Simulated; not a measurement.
## AlH$_{3}$SO$_{2}$: molecular dynamics (part 1 of 4)

System: AlH$_{3}$SO$_{2}$.
Method: UKS PBE0/def2-SVP.

It belongs to a series of runs on one base structure; here: dynamics from the highest image of the converged band. Figures and captions count atoms from 1; the log counts them from 0 in places.

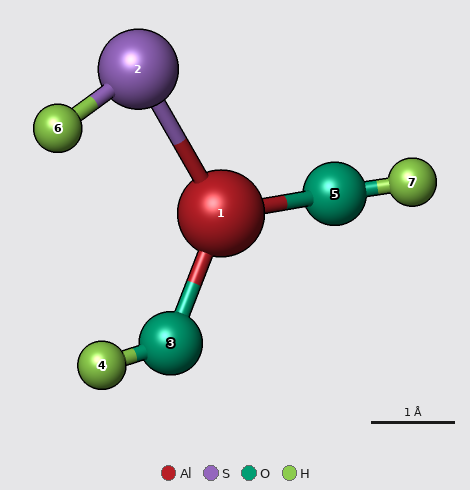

Fig. 1: The starting structure (ball-and-stick view, seen at a tilt; atoms are numbered from 1 in the order of the input). Sticks mark near contacts.

Input file:
```yaml
crystal:
  periodic: [false, false, false]
  atoms:
    - { symbol: Al, position_ang: [-0.021563, 0.252406, -0.031616] }
    - { symbol: S, position_ang: [0.431188, -0.784415, 1.836413] }
    - { symbol: O, position_ang: [-0.561109, -0.566011, -1.414602] }
    - { symbol: H, position_ang: [-0.79424, -1.490189, -1.497155] }
    - { symbol: O, position_ang: [0.106426, 1.915645, -0.070467] }
    - { symbol: H, position_ang: [0.189625, -2.017215, 1.338358] }
    - { symbol: H, position_ang: [0.649673, 2.689781, -0.161031] }
magnetization:
  spin_polarized: true
basis:
  gaussian: { orbitals: def2-SVP }
hamiltonian:
  xc: pbe0
md:
  timestep: 0.5
  n_steps: 200
  ensemble: nve
  temperature: 300.0
  initial_velocities: maxwell_boltzmann
  seed: 11417
```

Run on 2 threads of Intel Xeon @ 2.90GHz (Ice Lake), 16 GiB of memory available, shared host.

Command:
```bash
dft run input.yaml --threads 2 --pin off --max-ram 3072MiB --backend cpu --events-out ev --progress --plain --runs-dir out
```

Log:
```
Engine: dft, x86_64-unknown-linux-gnu
Functional definition: PBE0
  parameter a = 0.25
  parameter kappa = 0.804
  parameter beta = 0.06672455060314922
  exchange = (1 - a)*pbe_x(kappa = kappa, mu = beta*pi^2/3) + a*exact_x
  correlation = pbe_c(beta = beta)
781 factors; integrals over basis functions are off by at most 3.2e-4 eV
mean field evaluation 1: about -21550.4496 eV, gradient 5.0e1 eV
mean field evaluation 2: about -21533.4229 eV, gradient 8.3e1 eV
mean field evaluation 4: about -21559.2797 eV, gradient 2.6e0 eV
mean field evaluation 8: about -21559.3112 eV, gradient 5.3e-2 eV
mean field -21559.31121430 eV, -792.2900736997 hartree, gradient 5.9e-5 eV, S^2 0.000000; 0 other end points of the search recorded, 0 dependent functions left out
the calculation of the forces begins
reference -21559.31124018 eV, -792.2900746507 hartree; 24, 24 occupied and 55, 55 virtual orbitals, 781 factors
md step     0: t =     0.00 fs  T =   300.0 K  F+E_penalty+E_count = -21559.31121430 eV  E_kin = 0.193890 eV  conserved = -21559.11732431 eV  (25 SCF iters)
these checks for a lower state are left out or cut short: starts, cluster_reference, orbital_swaps, neighbouring_geometries, increment
781 factors; integrals over basis functions are off by at most 3.2e-4 eV
mean field evaluation 16: about -21559.3087 eV, gradient 2.2e-3 eV
mean field -21559.30713886 eV, -792.2899239297 hartree, gradient 3.7e-5 eV, S^2 0.000000; 0 other end points of the search recorded, 0 dependent functions left out
the calculation of the forces begins
reference -21559.30716471 eV, -792.2899248800 hartree; 24, 24 occupied and 55, 55 virtual orbitals, 781 factors
md step     1: t =     0.50 fs  T =   293.9 K  F+E_penalty+E_count = -21559.30713886 eV  E_kin = 0.189948 eV  conserved = -21559.11719074 eV  (25 SCF iters)
[... from here on the SCF iterations and repeated set-up lines of each step are left out, up to the last step ...]
md step     2: t =     1.00 fs  T =   277.6 K  F+E_penalty+E_count = -21559.29629983 eV  E_kin = 0.179390 eV  conserved = -21559.11690976 eV  (26 SCF iters)
md step     3: t =     1.50 fs  T =   257.5 K  F+E_penalty+E_count = -21559.28301837 eV  E_kin = 0.166402 eV  conserved = -21559.11661662 eV  (25 SCF iters)
md step     4: t =     2.00 fs  T =   240.5 K  F+E_penalty+E_count = -21559.27187681 eV  E_kin = 0.155454 eV  conserved = -21559.11642261 eV  (25 SCF iters)
md step     5: t =     2.50 fs  T =   231.4 K  F+E_penalty+E_count = -21559.26593358 eV  E_kin = 0.149545 eV  conserved = -21559.11638816 eV  (26 SCF iters)
md step     6: t =     3.00 fs  T =   230.9 K  F+E_penalty+E_count = -21559.26573309 eV  E_kin = 0.149216 eV  conserved = -21559.11651660 eV  (25 SCF iters)
md step     7: t =     3.50 fs  T =   236.0 K  F+E_penalty+E_count = -21559.26925358 eV  E_kin = 0.152500 eV  conserved = -21559.11675358 eV  (25 SCF iters)
md step     8: t =     4.00 fs  T =   241.1 K  F+E_penalty+E_count = -21559.27279890 eV  E_kin = 0.155805 eV  conserved = -21559.11699362 eV  (25 SCF iters)
md step     9: t =     4.50 fs  T =   240.7 K  F+E_penalty+E_count = -21559.27268584 eV  E_kin = 0.155576 eV  conserved = -21559.11710942 eV  (26 SCF iters)
md step    10: t =     5.00 fs  T =   232.4 K  F+E_penalty+E_count = -21559.26720827 eV  E_kin = 0.150190 eV  conserved = -21559.11701806 eV  (26 SCF iters)
md step    11: t =     5.50 fs  T =   218.3 K  F+E_penalty+E_count = -21559.25783955 eV  E_kin = 0.141080 eV  conserved = -21559.11675937 eV  (25 SCF iters)
md step    12: t =     6.00 fs  T =   204.3 K  F+E_penalty+E_count = -21559.24854239 eV  E_kin = 0.132034 eV  conserved = -21559.11650812 eV  (25 SCF iters)
md step    13: t =     6.50 fs  T =   196.0 K  F+E_penalty+E_count = -21559.24311637 eV  E_kin = 0.126661 eV  conserved = -21559.11645583 eV  (25 SCF iters)
md step    14: t =     7.00 fs  T =   194.5 K  F+E_penalty+E_count = -21559.24237230 eV  E_kin = 0.125731 eV  conserved = -21559.11664120 eV  (25 SCF iters)
md step    15: t =     7.50 fs  T =   196.0 K  F+E_penalty+E_count = -21559.24356474 eV  E_kin = 0.126653 eV  conserved = -21559.11691170 eV  (26 SCF iters)
md step    16: t =     8.00 fs  T =   194.3 K  F+E_penalty+E_count = -21559.24262425 eV  E_kin = 0.125561 eV  conserved = -21559.11706346 eV  (25 SCF iters)
md step    17: t =     8.50 fs  T =   186.0 K  F+E_penalty+E_count = -21559.23719824 eV  E_kin = 0.120196 eV  conserved = -21559.11700239 eV  (25 SCF iters)
md step    18: t =     9.00 fs  T =   172.3 K  F+E_penalty+E_count = -21559.22814191 eV  E_kin = 0.111362 eV  conserved = -21559.11678038 eV  (25 SCF iters)
md step    19: t =     9.50 fs  T =   158.3 K  F+E_penalty+E_count = -21559.21881942 eV  E_kin = 0.102294 eV  conserved = -21559.11652566 eV  (26 SCF iters)
md step    20: t =    10.00 fs  T =   149.8 K  F+E_penalty+E_count = -21559.21317045 eV  E_kin = 0.096812 eV  conserved = -21559.11635884 eV  (26 SCF iters)
md step    21: t =    10.50 fs  T =   150.8 K  F+E_penalty+E_count = -21559.21381113 eV  E_kin = 0.097463 eV  conserved = -21559.11634766 eV  (25 SCF iters)
md step    22: t =    11.00 fs  T =   161.6 K  F+E_penalty+E_count = -21559.22092277 eV  E_kin = 0.104424 eV  conserved = -21559.11649852 eV  (26 SCF iters)
md step    23: t =    11.50 fs  T =   178.5 K  F+E_penalty+E_count = -21559.23212356 eV  E_kin = 0.115361 eV  conserved = -21559.11676289 eV  (25 SCF iters)
md step    24: t =    12.00 fs  T =   195.3 K  F+E_penalty+E_count = -21559.24324608 eV  E_kin = 0.126199 eV  conserved = -21559.11704743 eV  (25 SCF iters)
md step    25: t =    12.50 fs  T =   205.2 K  F+E_penalty+E_count = -21559.24984985 eV  E_kin = 0.132619 eV  conserved = -21559.11723086 eV  (25 SCF iters)
md step    26: t =    13.00 fs  T =   204.1 K  F+E_penalty+E_count = -21559.24914496 eV  E_kin = 0.131939 eV  conserved = -21559.11720546 eV  (25 SCF iters)
md step    27: t =    13.50 fs  T =   192.9 K  F+E_penalty+E_count = -21559.24162151 eV  E_kin = 0.124672 eV  conserved = -21559.11694905 eV  (25 SCF iters)
md step    28: t =    14.00 fs  T =   177.5 K  F+E_penalty+E_count = -21559.23129375 eV  E_kin = 0.114712 eV  conserved = -21559.11658202 eV  (25 SCF iters)
md step    29: t =    14.50 fs  T =   166.3 K  F+E_penalty+E_count = -21559.22378989 eV  E_kin = 0.107464 eV  conserved = -21559.11632602 eV  (25 SCF iters)
md step    30: t =    15.00 fs  T =   165.0 K  F+E_penalty+E_count = -21559.22300686 eV  E_kin = 0.106661 eV  conserved = -21559.11634584 eV  (26 SCF iters)
md step    31: t =    15.50 fs  T =   173.4 K  F+E_penalty+E_count = -21559.22866629 eV  E_kin = 0.112056 eV  conserved = -21559.11661009 eV  (25 SCF iters)
md step    32: t =    16.00 fs  T =   185.4 K  F+E_penalty+E_count = -21559.23676252 eV  E_kin = 0.119837 eV  conserved = -21559.11692532 eV  (25 SCF iters)
md step    33: t =    16.50 fs  T =   193.9 K  F+E_penalty+E_count = -21559.24242247 eV  E_kin = 0.125320 eV  conserved = -21559.11710296 eV  (26 SCF iters)
md step    34: t =    17.00 fs  T =   194.5 K  F+E_penalty+E_count = -21559.24277949 eV  E_kin = 0.125698 eV  conserved = -21559.11708159 eV  (26 SCF iters)
md step    35: t =    17.50 fs  T =   187.4 K  F+E_penalty+E_count = -21559.23801176 eV  E_kin = 0.121090 eV  conserved = -21559.11692152 eV  (25 SCF iters)
md step    36: t =    18.00 fs  T =   176.1 K  F+E_penalty+E_count = -21559.23051175 eV  E_kin = 0.113781 eV  conserved = -21559.11673030 eV  (26 SCF iters)
md step    37: t =    18.50 fs  T =   165.0 K  F+E_penalty+E_count = -21559.22324407 eV  E_kin = 0.106645 eV  conserved = -21559.11659934 eV  (25 SCF iters)
md step    38: t =    19.00 fs  T =   157.4 K  F+E_penalty+E_count = -21559.21828388 eV  E_kin = 0.101707 eV  conserved = -21559.11657714 eV  (25 SCF iters)
md step    39: t =    19.50 fs  T =   153.7 K  F+E_penalty+E_count = -21559.21601034 eV  E_kin = 0.099344 eV  conserved = -21559.11666673 eV  (26 SCF iters)
md step    40: t =    20.00 fs  T =   152.0 K  F+E_penalty+E_count = -21559.21504583 eV  E_kin = 0.098217 eV  conserved = -21559.11682873 eV  (27 SCF iters)
md step    41: t =    20.50 fs  T =   148.4 K  F+E_penalty+E_count = -21559.21289788 eV  E_kin = 0.095911 eV  conserved = -21559.11698698 eV  (25 SCF iters)
md step    42: t =    21.00 fs  T =   139.5 K  F+E_penalty+E_count = -21559.20719305 eV  E_kin = 0.090148 eV  conserved = -21559.11704486 eV  (25 SCF iters)
md step    43: t =    21.50 fs  T =   124.2 K  F+E_penalty+E_count = -21559.19718367 eV  E_kin = 0.080253 eV  conserved = -21559.11693078 eV  (25 SCF iters)
md step    44: t =    22.00 fs  T =   105.4 K  F+E_penalty+E_count = -21559.18478576 eV  E_kin = 0.068120 eV  conserved = -21559.11666614 eV  (26 SCF iters)
md step    45: t =    22.50 fs  T =    89.4 K  F+E_penalty+E_count = -21559.17414785 eV  E_kin = 0.057750 eV  conserved = -21559.11639761 eV  (26 SCF iters)
md step    46: t =    23.00 fs  T =    82.1 K  F+E_penalty+E_count = -21559.16937097 eV  E_kin = 0.053052 eV  conserved = -21559.11631930 eV  (26 SCF iters)
md step    47: t =    23.50 fs  T =    85.3 K  F+E_penalty+E_count = -21559.17161310 eV  E_kin = 0.055101 eV  conserved = -21559.11651166 eV  (25 SCF iters)
md step    48: t =    24.00 fs  T =    94.5 K  F+E_penalty+E_count = -21559.17791985 eV  E_kin = 0.061063 eV  conserved = -21559.11685698 eV  (26 SCF iters)
md step    49: t =    24.50 fs  T =   101.9 K  F+E_penalty+E_count = -21559.18297309 eV  E_kin = 0.065839 eV  conserved = -21559.11713449 eV  (26 SCF iters)
md step    50: t =    25.00 fs  T =   100.9 K  F+E_penalty+E_count = -21559.18239735 eV  E_kin = 0.065206 eV  conserved = -21559.11719171 eV  (26 SCF iters)
md step    51: t =    25.50 fs  T =    89.9 K  F+E_penalty+E_count = -21559.17513726 eV  E_kin = 0.058113 eV  conserved = -21559.11702388 eV  (26 SCF iters)
md step    52: t =    26.00 fs  T =    72.6 K  F+E_penalty+E_count = -21559.16363724 eV  E_kin = 0.046902 eV  conserved = -21559.11673503 eV  (27 SCF iters)
md step    53: t =    26.50 fs  T =    55.5 K  F+E_penalty+E_count = -21559.15230728 eV  E_kin = 0.035850 eV  conserved = -21559.11645698 eV  (27 SCF iters)
md step    54: t =    27.00 fs  T =    45.1 K  F+E_penalty+E_count = -21559.14547005 eV  E_kin = 0.029177 eV  conserved = -21559.11629257 eV  (25 SCF iters)
md step    55: t =    27.50 fs  T =    45.5 K  F+E_penalty+E_count = -21559.14570511 eV  E_kin = 0.029412 eV  conserved = -21559.11629351 eV  (24 SCF iters)
md step    56: t =    28.00 fs  T =    56.5 K  F+E_penalty+E_count = -21559.15299920 eV  E_kin = 0.036543 eV  conserved = -21559.11645610 eV  (23 SCF iters)
md step    57: t =    28.50 fs  T =    74.4 K  F+E_penalty+E_count = -21559.16480852 eV  E_kin = 0.048087 eV  conserved = -21559.11672151 eV  (26 SCF iters)
md step    58: t =    29.00 fs  T =    92.9 K  F+E_penalty+E_count = -21559.17702432 eV  E_kin = 0.060042 eV  conserved = -21559.11698243 eV  (25 SCF iters)
md step    59: t =    29.50 fs  T =   106.1 K  F+E_penalty+E_count = -21559.18568945 eV  E_kin = 0.068577 eV  conserved = -21559.11711225 eV  (25 SCF iters)
md step    60: t =    30.00 fs  T =   111.3 K  F+E_penalty+E_count = -21559.18894782 eV  E_kin = 0.071918 eV  conserved = -21559.11703029 eV  (26 SCF iters)
md step    61: t =    30.50 fs  T =   110.5 K  F+E_penalty+E_count = -21559.18820243 eV  E_kin = 0.071424 eV  conserved = -21559.11677840 eV  (26 SCF iters)
md step    62: t =    31.00 fs  T =   109.6 K  F+E_penalty+E_count = -21559.18738143 eV  E_kin = 0.070851 eV  conserved = -21559.11653079 eV  (27 SCF iters)
md step    63: t =    31.50 fs  T =   114.2 K  F+E_penalty+E_count = -21559.19027845 eV  E_kin = 0.073802 eV  conserved = -21559.11647646 eV  (26 SCF iters)
md step    64: t =    32.00 fs  T =   125.5 K  F+E_penalty+E_count = -21559.19775116 eV  E_kin = 0.081098 eV  conserved = -21559.11665354 eV  (26 SCF iters)
md step    65: t =    32.50 fs  T =   139.6 K  F+E_penalty+E_count = -21559.20715308 eV  E_kin = 0.090237 eV  conserved = -21559.11691558 eV  (25 SCF iters)
md step    66: t =    33.00 fs  T =   150.7 K  F+E_penalty+E_count = -21559.21448482 eV  E_kin = 0.097416 eV  conserved = -21559.11706863 eV  (25 SCF iters)
md step    67: t =    33.50 fs  T =   155.2 K  F+E_penalty+E_count = -21559.21730536 eV  E_kin = 0.100280 eV  conserved = -21559.11702489 eV  (25 SCF iters)
md step    68: t =    34.00 fs  T =   153.7 K  F+E_penalty+E_count = -21559.21614231 eV  E_kin = 0.099308 eV  conserved = -21559.11683408 eV  (25 SCF iters)
md step    69: t =    34.50 fs  T =   150.4 K  F+E_penalty+E_count = -21559.21383349 eV  E_kin = 0.097219 eV  conserved = -21559.11661430 eV  (26 SCF iters)
md step    70: t =    35.00 fs  T =   150.5 K  F+E_penalty+E_count = -21559.21374779 eV  E_kin = 0.097274 eV  conserved = -21559.11647349 eV  (26 SCF iters)
md step    71: t =    35.50 fs  T =   157.2 K  F+E_penalty+E_count = -21559.21807661 eV  E_kin = 0.101606 eV  conserved = -21559.11647056 eV  (25 SCF iters)
md step    72: t =    36.00 fs  T =   170.6 K  F+E_penalty+E_count = -21559.22685832 eV  E_kin = 0.110248 eV  conserved = -21559.11661008 eV  (25 SCF iters)
md step    73: t =    36.50 fs  T =   187.3 K  F+E_penalty+E_count = -21559.23788221 eV  E_kin = 0.121034 eV  conserved = -21559.11684773 eV  (25 SCF iters)
md step    74: t =    37.00 fs  T =   201.6 K  F+E_penalty+E_count = -21559.24740927 eV  E_kin = 0.130313 eV  conserved = -21559.11709637 eV  (25 SCF iters)
md step    75: t =    37.50 fs  T =   207.9 K  F+E_penalty+E_count = -21559.25159663 eV  E_kin = 0.134358 eV  conserved = -21559.11723873 eV  (26 SCF iters)
md step    76: t =    38.00 fs  T =   203.0 K  F+E_penalty+E_count = -21559.24835060 eV  E_kin = 0.131180 eV  conserved = -21559.11717048 eV  (25 SCF iters)
md step    77: t =    38.50 fs  T =   188.8 K  F+E_penalty+E_count = -21559.23888639 eV  E_kin = 0.122009 eV  conserved = -21559.11687703 eV  (25 SCF iters)
md step    78: t =    39.00 fs  T =   172.3 K  F+E_penalty+E_count = -21559.22783663 eV  E_kin = 0.111344 eV  conserved = -21559.11649274 eV  (25 SCF iters)
md step    79: t =    39.50 fs  T =   162.3 K  F+E_penalty+E_count = -21559.22112144 eV  E_kin = 0.104871 eV  conserved = -21559.11625048 eV  (26 SCF iters)
md step    80: t =    40.00 fs  T =   164.2 K  F+E_penalty+E_count = -21559.22244117 eV  E_kin = 0.106132 eV  conserved = -21559.11630873 eV  (26 SCF iters)
md step    81: t =    40.50 fs  T =   176.9 K  F+E_penalty+E_count = -21559.23093756 eV  E_kin = 0.114326 eV  conserved = -21559.11661164 eV  (26 SCF iters)
md step    82: t =    41.00 fs  T =   193.5 K  F+E_penalty+E_count = -21559.24201233 eV  E_kin = 0.125070 eV  conserved = -21559.11694254 eV  (25 SCF iters)
md step    83: t =    41.50 fs  T =   206.5 K  F+E_penalty+E_count = -21559.25054500 eV  E_kin = 0.133437 eV  conserved = -21559.11710773 eV  (25 SCF iters)
md step    84: t =    42.00 fs  T =   211.7 K  F+E_penalty+E_count = -21559.25386185 eV  E_kin = 0.136805 eV  conserved = -21559.11705670 eV  (26 SCF iters)
md step    85: t =    42.50 fs  T =   210.1 K  F+E_penalty+E_count = -21559.25262096 eV  E_kin = 0.135757 eV  conserved = -21559.11686392 eV  (26 SCF iters)
md step    86: t =    43.00 fs  T =   206.0 K  F+E_penalty+E_count = -21559.24975613 eV  E_kin = 0.133109 eV  conserved = -21559.11664702 eV  (25 SCF iters)
md step    87: t =    43.50 fs  T =   204.5 K  F+E_penalty+E_count = -21559.24866239 eV  E_kin = 0.132160 eV  conserved = -21559.11650256 eV  (25 SCF iters)
md step    88: t =    44.00 fs  T =   209.1 K  F+E_penalty+E_count = -21559.25163903 eV  E_kin = 0.135158 eV  conserved = -21559.11648152 eV  (25 SCF iters)
md step    89: t =    44.50 fs  T =   220.4 K  F+E_penalty+E_count = -21559.25904343 eV  E_kin = 0.142458 eV  conserved = -21559.11658581 eV  (25 SCF iters)
md step    90: t =    45.00 fs  T =   235.9 K  F+E_penalty+E_count = -21559.26925227 eV  E_kin = 0.152482 eV  conserved = -21559.11677012 eV  (25 SCF iters)
md step    91: t =    45.50 fs  T =   251.4 K  F+E_penalty+E_count = -21559.27941359 eV  E_kin = 0.162468 eV  conserved = -21559.11694519 eV  (26 SCF iters)
md step    92: t =    46.00 fs  T =   262.9 K  F+E_penalty+E_count = -21559.28688463 eV  E_kin = 0.169883 eV  conserved = -21559.11700180 eV  (26 SCF iters)
md step    93: t =    46.50 fs  T =   269.3 K  F+E_penalty+E_count = -21559.29091409 eV  E_kin = 0.174041 eV  conserved = -21559.11687261 eV  (26 SCF iters)
md step    94: t =    47.00 fs  T =   273.8 K  F+E_penalty+E_count = -21559.29359039 eV  E_kin = 0.176980 eV  conserved = -21559.11661035 eV  (25 SCF iters)
md step    95: t =    47.50 fs  T =   282.4 K  F+E_penalty+E_count = -21559.29893795 eV  E_kin = 0.182539 eV  conserved = -21559.11639852 eV  (25 SCF iters)
md step    96: t =    48.00 fs  T =   299.7 K  F+E_penalty+E_count = -21559.31012630 eV  E_kin = 0.193700 eV  conserved = -21559.11642609 eV  (25 SCF iters)
md step    97: t =    48.50 fs  T =   324.9 K  F+E_penalty+E_count = -21559.32669062 eV  E_kin = 0.209979 eV  conserved = -21559.11671207 eV  (25 SCF iters)
md step    98: t =    49.00 fs  T =   351.5 K  F+E_penalty+E_count = -21559.34427240 eV  E_kin = 0.227197 eV  conserved = -21559.11707493 eV  (25 SCF iters)
md step    99: t =    49.50 fs  T =   371.4 K  F+E_penalty+E_count = -21559.35730643 eV  E_kin = 0.240018 eV  conserved = -21559.11728851 eV  (26 SCF iters)
md step   100: t =    50.00 fs  T =   379.4 K  F+E_penalty+E_count = -21559.36242904 eV  E_kin = 0.245180 eV  conserved = -21559.11724932 eV  (25 SCF iters)
md step   101: t =    50.50 fs  T =   376.2 K  F+E_penalty+E_count = -21559.36013188 eV  E_kin = 0.243122 eV  conserved = -21559.11700998 eV  (26 SCF iters)
md step   102: t =    51.00 fs  T =   367.2 K  F+E_penalty+E_count = -21559.35405667 eV  E_kin = 0.237352 eV  conserved = -21559.11670512 eV  (26 SCF iters)
md step   103: t =    51.50 fs  T =   359.7 K  F+E_penalty+E_count = -21559.34894951 eV  E_kin = 0.232482 eV  conserved = -21559.11646755 eV  (26 SCF iters)
md step   104: t =    52.00 fs  T =   359.2 K  F+E_penalty+E_count = -21559.34855608 eV  E_kin = 0.232173 eV  conserved = -21559.11638302 eV  (25 SCF iters)
md step   105: t =    52.50 fs  T =   367.9 K  F+E_penalty+E_count = -21559.35422127 eV  E_kin = 0.237744 eV  conserved = -21559.11647757 eV  (27 SCF iters)
md step   106: t =    53.00 fs  T =   383.3 K  F+E_penalty+E_count = -21559.36445672 eV  E_kin = 0.247740 eV  conserved = -21559.11671657 eV  (26 SCF iters)
```

Run time: the PBE0/def2-SVP dynamics run behind this (7 atoms in its input) took 5.8 min on 2 threads of Intel Xeon Platinum 8375C (Ice Lake). The machine was shared, and the program was a development build.
